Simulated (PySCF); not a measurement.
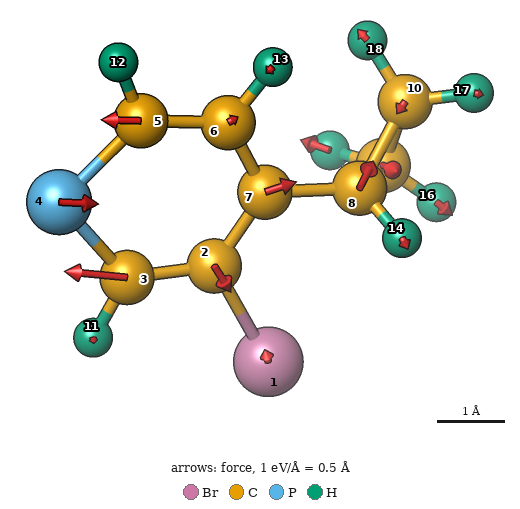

Starting geometry of C$_{8}$H$_{8}$BrP with the computed forces as red arrows. Style: ball-and-stick. Shown at a tilt.

The start comes from GFN2-xTB. Its atoms were then displaced at random by about 0.01 Å.

All numbers below come from PySCF, PBE0-D3(BJ)/def2-SVP geometry optimisation, gas phase. 

Q: Is this structure relaxed? If not, where do the atoms go?

A: It isn't relaxed: the largest force vector, on a C atom, is 2.02 eV/Å. The final displacements have little in common with the starting forces (cosine between the two patterns 0.17). An H atom moves most after the best rigid fit: 0.17 Å. By element the largest moves are H 0.17 Å, Br 0.10 Å, C 0.07 Å, P 0.03 Å. Some distances before and after: Br–C 1.934 → 1.902 Å, C–P 1.768 → 1.737 Å, C–H 1.064 → 1.093 Å, C–C 1.360 → 1.388 Å. Among the angles between lasting bonds that change: C–P–C 97.0° → 99.5°. Over 5 geometry steps the energy falls by 13.4 kJ/mol.

Run time: the PBE0-D3(BJ)/def2-SVP geometry optimisation behind this (18 atoms in its input) took 2.9 min (wall time) on one thread of Arm Neoverse V1, with a peak memory of 0.9 GiB. The host was shared with other jobs.
